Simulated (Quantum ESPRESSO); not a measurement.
# E(M) of Fe3Si

Aim: the energy of Fe3Si as a function of the total spin moment of its primitive cell.

Calculated with Quantum ESPRESSO 7.5; PBE; plane waves with GBRV 1.5 PBE potentials, no spin-orbit coupling.

## (1) The starting structure

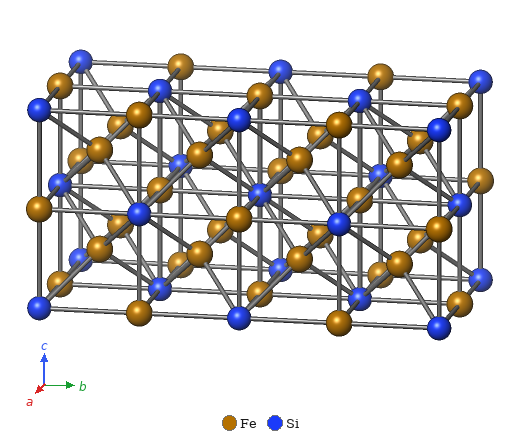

The cell as given, slightly off an axis (iron orange, silicon blue). 1×2×1 cells are drawn. This picture shows the conventional cell, with its axes. Some periodic images of atoms are drawn too.

Coordinates:

```cif
data_structure
_symmetry_space_group_name_H-M 'P 1'
_symmetry_Int_Tables_number 1
_cell_length_a 3.9973
_cell_length_b 3.9973
_cell_length_c 3.9973
_cell_angle_alpha 60.000
_cell_angle_beta 60.000
_cell_angle_gamma 60.000
_cell_volume 45.16
loop_
_atom_site_label
_atom_site_type_symbol
_atom_site_fract_x
_atom_site_fract_y
_atom_site_fract_z
_atom_site_occupancy
Fe1 Fe 0.25000 0.25000 0.25000 1
Fe2 Fe 0.75000 0.75000 0.75000 1
Fe3 Fe 0.50000 0.50000 0.50000 1
Si4 Si 0.00000 0.00000 0.00000 1
```

The lattice constants were typed from memory of published values and not checked against a source.

## (2) No moment imposed

The input, pw.in:

```
&CONTROL
  calculation = 'scf'
  prefix = 'pwscf'
  outdir = './tmp'
  pseudo_dir = './pseudo'
  disk_io = 'nowf'
/
&SYSTEM
  ibrav = 0
  celldm(1) = 8
  nat = 4
  ntyp = 2
  ecutwfc = 40
  ecutrho = 280
  nbnd = 39
  occupations = 'smearing'
  smearing = 'fd'
  degauss = 0.00367493
  nspin = 2
  starting_magnetization(1) = 0.175
  starting_magnetization(2) = 0
/
&ELECTRONS
  conv_thr = 8d-09
  electron_maxstep = 150
  mixing_beta = 0.3
/
ATOMIC_SPECIES
Fe     55.8450 fe_pbe_v1.5.uspp.F.UPF
Si     28.0850 si_pbe_v1.uspp.F.UPF
CELL_PARAMETERS alat
   0.0000000000000    0.6676638614068    0.6676638614068
   0.6676638614068    0.0000000000000    0.6676638614068
   0.6676638614068    0.6676638614068    0.0000000000000
ATOMIC_POSITIONS crystal
Fe      0.2500000000    0.2500000000    0.2500000000
Fe      0.7500000000    0.7500000000    0.7500000000
Fe      0.5000000000    0.5000000000    0.5000000000
Si      0.0000000000    0.0000000000    0.0000000000
K_POINTS automatic
10 10 10 0 0 0
```

Launch:

```
> OMP_NUM_THREADS=1 mpirun -n 4 pw.x -nk 4 -in pw.in > pw.out
```

Output:

```text
Program PWSCF v.7.5 starts

     Message from routine setup:
     using ibrav=0 with symmetry is DISCOURAGED, use correct ibrav instead

     K-points division:     npool     =       4
     Subspace diagonalization in iterative solution of the eigenvalue problem:

     G-vector sticks info
     --------------------
     sticks:   dense  smooth     PW     G-vecs:    dense   smooth      PW
     Sum        1099     637    199                24045    10417    1837

     Using Slab Decomposition

     bravais-lattice index     =            0
     lattice parameter (alat)  =       8.0000  a.u.
     unit-cell volume          =     304.7709 (a.u.)^3
     number of atoms/cell      =            4
     number of atomic types    =            2
     number of electrons       =        52.00
     number of Kohn-Sham states=           39
     kinetic-energy cutoff     =      40.0000  Ry
     charge density cutoff     =     280.0000  Ry
     scf convergence threshold =      8.0E-09
     mixing beta               =       0.3000
     number of iterations used =            8  plain     mixing
     Exchange-correlation= SLA  PW   PBE  PBE
                           (   1   4   3   4   0   0   0)

     celldm(1)=   8.000000  celldm(2)=   0.000000  celldm(3)=   0.000000
     celldm(4)=   0.000000  celldm(5)=   0.000000  celldm(6)=   0.000000

     crystal axes: (cart. coord. in units of alat)
               a(1) = (   0.000000   0.667664   0.667664 )
               a(2) = (   0.667664   0.000000   0.667664 )
               a(3) = (   0.667664   0.667664   0.000000 )

     reciprocal axes: (cart. coord. in units 2 pi/alat)
               b(1) = ( -0.748880  0.748880  0.748880 )
               b(2) = (  0.748880 -0.748880  0.748880 )
               b(3) = (  0.748880  0.748880 -0.748880 )

     PseudoPot. # 1 for Fe read from file:
     fe_pbe_v1.5.uspp.F.UPF
     Pseudo is Ultrasoft + core correction, Zval = 16.0
     Generated by new atomic code, or converted to UPF format
     Using radial grid of  861 points,  6 beta functions with:
                l(1) =   0
                l(2) =   0
                l(3) =   1
                l(4) =   1
                l(5) =   2
                l(6) =   2
     Q(r) pseudized with  8 coefficients,  rinner =    1.000   1.000   1.000
                                                       1.000   1.000

     PseudoPot. # 2 for Si read from file:
     si_pbe_v1.uspp.F.UPF
     Pseudo is Ultrasoft + core correction, Zval =  4.0
     Generated by new atomic code, or converted to UPF format
     Using radial grid of  899 points,  6 beta functions with:
                l(1) =   0
                l(2) =   0
                l(3) =   1
                l(4) =   1
                l(5) =   2
                l(6) =   2
     Q(r) pseudized with  8 coefficients,  rinner =    0.900   0.900   0.900
                                                       0.900   0.900

     atomic species   valence    mass     pseudopotential
     Fe               16.00    55.84500     Fe( 1.00)
     Si                4.00    28.08500     Si( 1.00)

     Starting magnetic structure
     atomic species   magnetization
     Fe              0.175
     Si              0.000

     48 Sym. Ops., with inversion, found

   Cartesian axes

     site n.     atom                  positions (alat units)
         1        Fe     tau(   1) = (   0.3338319   0.3338319   0.3338319  )
         2        Fe     tau(   2) = (   1.0014958   1.0014958   1.0014958  )
         3        Fe     tau(   3) = (   0.6676639   0.6676639   0.6676639  )
         4        Si     tau(   4) = (   0.0000000   0.0000000   0.0000000  )

     number of k points=    47  Fermi-Dirac smearing, width (Ry)=  0.0037
                       cart. coord. in units 2pi/alat
        k(    1) = (   0.0000000   0.0000000   0.0000000), wk =   0.0010000
        k(    2) = (   0.0748880   0.0748880  -0.0748880), wk =   0.0080000
        k(    3) = (   0.1497760   0.1497760  -0.1497760), wk =   0.0080000
        k(    4) = (   0.2246639   0.2246639  -0.2246639), wk =   0.0080000
        k(    5) = (   0.2995519   0.2995519  -0.2995519), wk =   0.0080000
        [... 42 further k-points ...]

     Dense  grid:    24045 G-vectors     FFT dimensions: (  45,  45,  45)

     Smooth grid:    10417 G-vectors     FFT dimensions: (  32,  32,  32)

     Check: negative core charge=   -0.000049
     Generating pointlists ...
     new r_m :   0.2385 (alat units)  1.9081 (a.u.) for type    1
     new r_m :   0.2385 (alat units)  1.9081 (a.u.) for type    2

     Initial potential from superposition of free atoms

     starting charge      48.9993, renormalised to      52.0000
     Starting wfcs are   43 randomized atomic wfcs

     Self-consistent Calculation

     iteration #  1     ecut=    40.00 Ry     beta= 0.30
     Davidson diagonalization with overlap
     ethr =  1.00E-02,  avg # of iterations =  4.6

     total energy              =    -758.70020863 Ry
     estimated scf accuracy    <       7.74210673 Ry

     total magnetization       =     5.20 Bohr mag/cell
     absolute magnetization    =     5.33 Bohr mag/cell

     iteration #  2     ecut=    40.00 Ry     beta= 0.30
     Davidson diagonalization with overlap
     ethr =  1.00E-02,  avg # of iterations =  2.1

     total energy              =    -760.47038686 Ry
     estimated scf accuracy    <       1.65365989 Ry

     total magnetization       =     5.69 Bohr mag/cell
     absolute magnetization    =     6.19 Bohr mag/cell

     iteration #  3     ecut=    40.00 Ry     beta= 0.30
     Davidson diagonalization with overlap
     ethr =  3.18E-03,  avg # of iterations =  1.1

     total energy              =    -760.65249679 Ry
     estimated scf accuracy    <       0.75654695 Ry

     total magnetization       =     6.09 Bohr mag/cell
     absolute magnetization    =     6.40 Bohr mag/cell

     [... further iterations left out ...]

     iteration # 12     ecut=    40.00 Ry     beta= 0.30
     Davidson diagonalization with overlap
     ethr =  1.90E-08,  avg # of iterations =  2.3

     total energy              =    -760.72606837 Ry
     estimated scf accuracy    <       0.00000530 Ry

     total magnetization       =     5.26 Bohr mag/cell
     absolute magnetization    =     5.76 Bohr mag/cell

     iteration # 13     ecut=    40.00 Ry     beta= 0.30
     Davidson diagonalization with overlap
     ethr =  1.02E-08,  avg # of iterations =  2.1

     total energy              =    -760.72607730 Ry
     estimated scf accuracy    <       0.00000007 Ry

     total magnetization       =     5.24 Bohr mag/cell
     absolute magnetization    =     5.74 Bohr mag/cell

     iteration # 14     ecut=    40.00 Ry     beta= 0.30
     Davidson diagonalization with overlap
     ethr =  1.33E-10,  avg # of iterations =  4.0

     total energy              =    -760.72607755 Ry
     estimated scf accuracy    <       0.00000001 Ry

     total magnetization       =     5.24 Bohr mag/cell
     absolute magnetization    =     5.74 Bohr mag/cell

     iteration # 15     ecut=    40.00 Ry     beta= 0.30
     Davidson diagonalization with overlap
     ethr =  1.92E-11,  avg # of iterations =  2.0

     Magnetic moment per site  (integrated on atomic sphere of radius R)
     atom   1 (R=0.239)  charge= 14.4769  magn=  1.4158
     atom   2 (R=0.239)  charge= 14.4769  magn=  1.4158
     atom   3 (R=0.239)  charge= 14.3719  magn=  2.6091
     atom   4 (R=0.239)  charge=  2.0479  magn= -0.0730

     End of self-consistent calculation

     [... lines left out ...]
     the Fermi energy is    17.4217 ev

!    total energy              =    -760.72607762 Ry
     estimated scf accuracy    <          3.8E-09 Ry
     smearing contrib. (-TS)   =      -0.00153189 Ry
     internal energy E=F+TS    =    -760.72454573 Ry

     The total energy is F=E-TS. E is the sum of the following terms:
     one-electron contribution =    -402.62611847 Ry
     hartree contribution      =     231.95171828 Ry
     xc contribution           =     -92.19118710 Ry
     ewald contribution        =    -497.85895844 Ry

     total magnetization       =     5.24 Bohr mag/cell
     absolute magnetization    =     5.74 Bohr mag/cell

     convergence has been achieved in  15 iterations

=------------------------------------------------------------------------------=
   JOB DONE.
=------------------------------------------------------------------------------=
```

It took 45 s on 4 MPI ranks of Arm Neoverse N1, shared host; peak memory 0.4 GiB; 3 min of CPU time.

Spin moment in the atom's sphere by atom:

| atom | spin moment in the atom's sphere (μB) |
| --- | --- |
| Fe1 | 1.42 |
| Fe2 | 1.42 |
| Fe3 | 2.61 |
| Si4 | -0.07 |

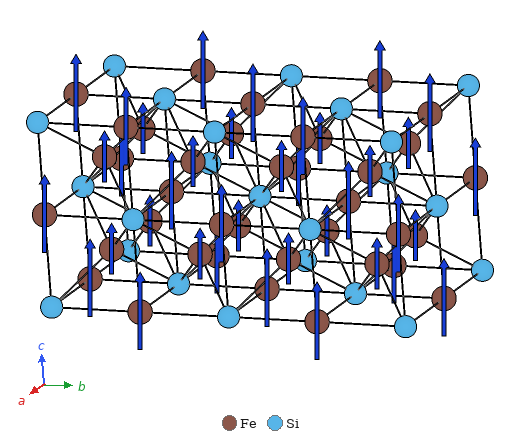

Spin moment in the atom's sphere as arrows, the longest 2.61 μB. Up and down stand for the sign. Arrows give size and sign along the axis of quantisation, drawn up and down the page. 1×2×1 conventional cells are drawn. Some periodic images of atoms are drawn too.

Read from the output:

| Item | Value |
| --- | --- |
| smearing term TS | 0.02084 eV |
| magnetization | 5.242 μB |
| absolute magnetization | 5.742 μB |
| final state | ferromagnetic |

## (3) Moment fixed at 0 μB

The two spin channels are filled to separate Fermi energies, so that the total moment meets the target. Half of the up one less the down one is the slope dE/dM.

pw.in: that of step 2 with these lines changed.

```diff
@@ -19,4 +19,5 @@
   nspin = 2
-  starting_magnetization(1) = 0.175
+  starting_magnetization(1) = 0.0088
   starting_magnetization(2) = 0
+  tot_magnetization = 0
 /
```

Output:

```text
     [... lines left out ...]
Program PWSCF v.7.5 starts
     [... lines left out ...]
     number of atoms/cell      =            4
     [... lines left out ...]
     number of electrons       =        52.00 (up:  26.00, down:  26.00)
     number of Kohn-Sham states=           39
     kinetic-energy cutoff     =      40.0000  Ry
     charge density cutoff     =     280.0000  Ry
     scf convergence threshold =      8.0E-09
     [... lines left out ...]
     48 Sym. Ops., with inversion, found
     [... lines left out ...]
     number of k points=    47  Fermi-Dirac smearing, width (Ry)=  0.0037
     [... lines left out ...]
     iteration # 22     ecut=    40.00 Ry     beta= 0.30
     [... lines left out ...]
     Magnetic moment per site  (integrated on atomic sphere of radius R)
     atom   1 (R=0.239)  charge= 14.4583  magn=  0.0001
     atom   2 (R=0.239)  charge= 14.4583  magn=  0.0001
     atom   3 (R=0.239)  charge= 14.4251  magn= -0.0001
     atom   4 (R=0.239)  charge=  2.0353  magn= -0.0000
     [... lines left out ...]
     the spin up/dw Fermi energies are    17.4758   17.4759 ev
!    total energy              =    -760.64111958 Ry
     estimated scf accuracy    <          3.4E-09 Ry
     smearing contrib. (-TS)   =      -0.00834470 Ry
     [... lines left out ...]
     total magnetization       =     0.00 Bohr mag/cell
     absolute magnetization    =     0.00 Bohr mag/cell
     convergence has been achieved in  22 iterations
```

Wall time 58 s (4 MPI ranks); peak memory 0.4 GiB; 3.9 min of CPU time.

This step gave:

```
magnetization                                 : 0 μB
absolute magnetization                        : 0 μB
half the difference of the two Fermi energies : 0 meV
largest moment                                : 0 μB
```

## (4) Moment fixed at 0.786 μB

pw.in: that of step 3 with these lines changed.

```diff
@@ -19,5 +19,5 @@
   nspin = 2
-  starting_magnetization(1) = 0.0088
+  starting_magnetization(1) = 0.0164
   starting_magnetization(2) = 0
-  tot_magnetization = 0
+  tot_magnetization = 0.786
 /
```

Output:

```text
     [... lines left out ...]
Program PWSCF v.7.5 starts
     [... lines left out ...]
     number of atoms/cell      =            4
     [... lines left out ...]
     number of electrons       =        52.00 (up:  26.39, down:  25.61)
     number of Kohn-Sham states=           39
     kinetic-energy cutoff     =      40.0000  Ry
     charge density cutoff     =     280.0000  Ry
     scf convergence threshold =      8.0E-09
     [... lines left out ...]
     48 Sym. Ops., with inversion, found
     [... lines left out ...]
     number of k points=    47  Fermi-Dirac smearing, width (Ry)=  0.0037
     [... lines left out ...]
     iteration # 24     ecut=    40.00 Ry     beta= 0.30
     [... lines left out ...]
     Magnetic moment per site  (integrated on atomic sphere of radius R)
     atom   1 (R=0.239)  charge= 14.4600  magn=  0.4088
     atom   2 (R=0.239)  charge= 14.4600  magn=  0.4088
     atom   3 (R=0.239)  charge= 14.4201  magn=  0.0710
     atom   4 (R=0.239)  charge=  2.0367  magn= -0.0357
     [... lines left out ...]
     the spin up/dw Fermi energies are    17.3534   17.4900 ev
!    total energy              =    -760.64383814 Ry
     estimated scf accuracy    <          6.6E-09 Ry
     smearing contrib. (-TS)   =      -0.00734035 Ry
     [... lines left out ...]
     total magnetization       =     0.79 Bohr mag/cell
     absolute magnetization    =     1.06 Bohr mag/cell
     convergence has been achieved in  24 iterations
```

It took 66 s on 4 MPI ranks; peak memory 0.4 GiB.

Spin moment in the atom's sphere by atom:

| atom | spin moment in the atom's sphere (μB) |
| --- | --- |
| Fe1 | 0.409 |
| Fe2 | 0.409 |
| Fe3 | 0.071 |
| Si4 | -0.036 |

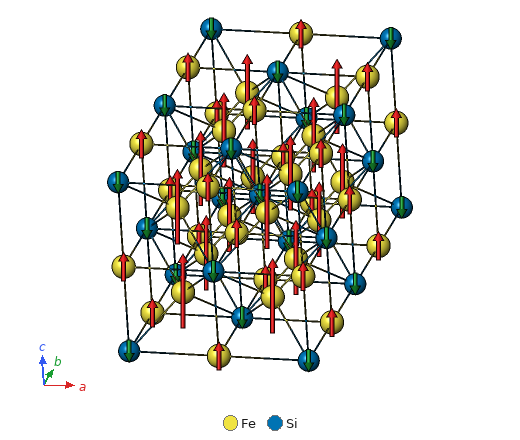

Spin moment in the atom's sphere as arrows, the longest 0.409 μB. Up and down stand for the sign. Arrows give size and sign along the axis of quantisation, drawn up and down the page. Each arrow also spans its atom, so small moments look longer than they are. The two directions have two colours. 1×2×1 conventional cells are drawn. Some periodic images of atoms are drawn too.

Read from the output:

```
magnetization                                 : 0.786 μB
absolute magnetization                        : 1.055 μB
half the difference of the two Fermi energies : -68.3 meV
```

## (5) Moment fixed at 1.573 μB

pw.in: that of step 4 with these lines changed.

```diff
@@ -19,5 +19,5 @@
   nspin = 2
-  starting_magnetization(1) = 0.0164
+  starting_magnetization(1) = 0.0328
   starting_magnetization(2) = 0
-  tot_magnetization = 0.786
+  tot_magnetization = 1.573
 /
```

Output:

```text
     [... lines left out ...]
Program PWSCF v.7.5 starts
     [... lines left out ...]
     number of atoms/cell      =            4
     [... lines left out ...]
     number of electrons       =        52.00 (up:  26.79, down:  25.21)
     number of Kohn-Sham states=           39
     kinetic-energy cutoff     =      40.0000  Ry
     charge density cutoff     =     280.0000  Ry
     scf convergence threshold =      8.0E-09
     [... lines left out ...]
     48 Sym. Ops., with inversion, found
     [... lines left out ...]
     number of k points=    47  Fermi-Dirac smearing, width (Ry)=  0.0037
     [... lines left out ...]
     iteration # 21     ecut=    40.00 Ry     beta= 0.30
     [... lines left out ...]
     Magnetic moment per site  (integrated on atomic sphere of radius R)
     atom   1 (R=0.239)  charge= 14.4777  magn= -0.3265
     atom   2 (R=0.239)  charge= 14.4777  magn= -0.3265
     atom   3 (R=0.239)  charge= 14.3699  magn=  2.1569
     atom   4 (R=0.239)  charge=  2.0496  magn=  0.0337
     [... lines left out ...]
     the spin up/dw Fermi energies are    17.4485   17.7370 ev
!    total energy              =    -760.67313976 Ry
     estimated scf accuracy    <          4.2E-09 Ry
     smearing contrib. (-TS)   =      -0.00584959 Ry
     [... lines left out ...]
     total magnetization       =     1.57 Bohr mag/cell
     absolute magnetization    =     2.96 Bohr mag/cell
     convergence has been achieved in  21 iterations
```

It took 60 s on 4 MPI ranks; peak memory 0.4 GiB.

Numbers from this step:

- magnetization: 1.573 μB
- absolute magnetization: 2.962 μB
- half the difference of the two Fermi energies: -144.2 meV
- largest moment: 2.157 μB

## (6) All moments

The runs not shown differ in the target, the start and the number of states alone. The point at 5.24 μB is the free run, entered with slope zero.

The energy over the lowest by total spin moment:

| total spin moment (μB a cell) | energy over the lowest (meV a cell) |
| --- | --- |
| 0.00 | 1156 |
| 0.79 | 1119 |
| 1.57 | 720 |
| 2.36 | 566 |
| 3.15 | 331 |
| 3.93 | 112 |
| 4.72 | 29.6 |
| 5.24 | 0 |
| 5.50 | 7.53 |
| 6.29 | 80.3 |
| 7.08 | 280 |

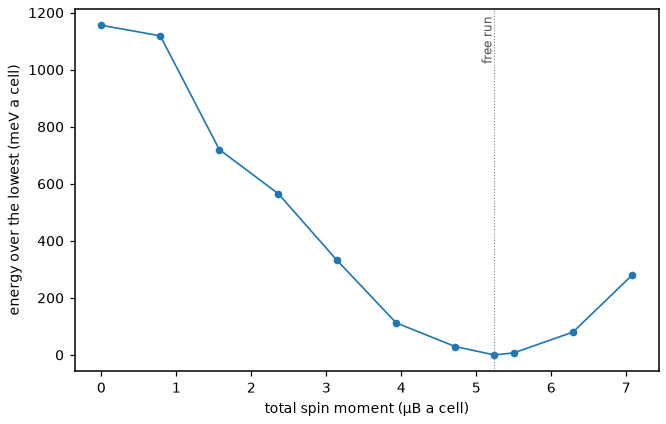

Energy over the lowest against total spin moment.

Table of dE/dM by total spin moment:

| total spin moment (μB a cell) | dE/dM (meV/μB) |
| --- | --- |
| 0.00 | -0.0467 |
| 0.79 | -68.3 |
| 1.57 | -144 |
| 2.36 | -256 |
| 3.15 | -317 |
| 3.93 | -156 |
| 4.72 | -87.6 |
| 5.24 | 0 |
| 5.50 | 50.4 |
| 6.29 | 152 |
| 7.08 | 346 |

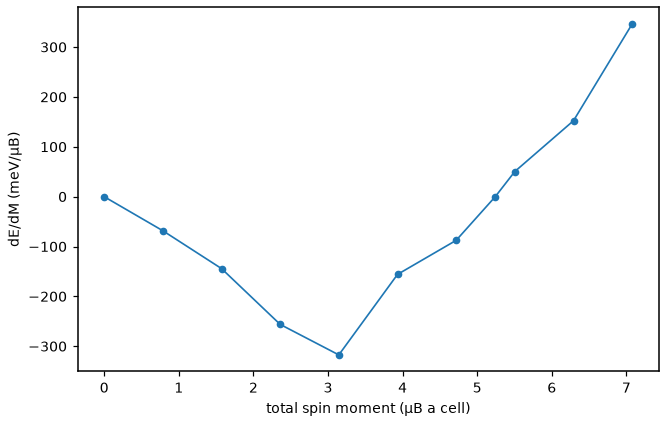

dE/dM, plotted against total spin moment.

The largest site moment by total spin moment:

| total spin moment (μB a cell) | largest site moment (μB) |
| --- | --- |
| 0.00 | 6.3e-5 |
| 0.79 | 0.409 |
| 1.57 | 2.16 |
| 2.36 | 2.18 |
| 3.15 | 2.30 |
| 3.93 | 2.56 |
| 4.72 | 2.57 |
| 5.24 | 2.61 |
| 5.50 | 2.60 |
| 6.29 | 2.59 |
| 7.08 | 2.65 |

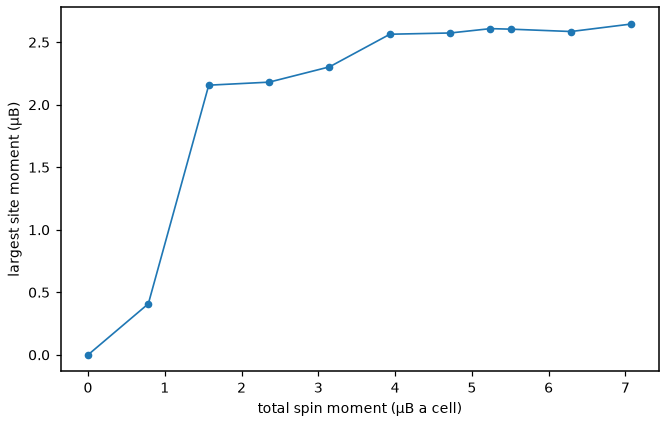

Largest site moment, plotted against total spin moment.

## (7) Outcome

```json
{
 "moment of the free run": "5.24 μB a cell",
 "energy at zero total moment": "1156 meV a cell over the lowest"
}
```

**Reading.** At zero total moment the site moments vanish, so the 1156 meV a cell is the energy of forming them. Energies and slopes do not fit one curve, so the points lie on more than one branch of solutions. All runs start parallel; opposed orders may lie lower.

[Logs and program files are shortened in this print: banners, set-up blocks, solver, clock and traceback lines can be left out without a mark of their own.]

[Logs are printed without paths, hosts, clocks, repeated set-up lines and the standing remarks that a program may print on its own settings, such as how far it seeks lower states.]

[Hosts, paths, dates, database ids (printed as entryN), source tags and the programs' standing remarks are cut or masked in the printed files.]

[Where a cell is said to come from a database of computed structures, the database is the Materials Project.]
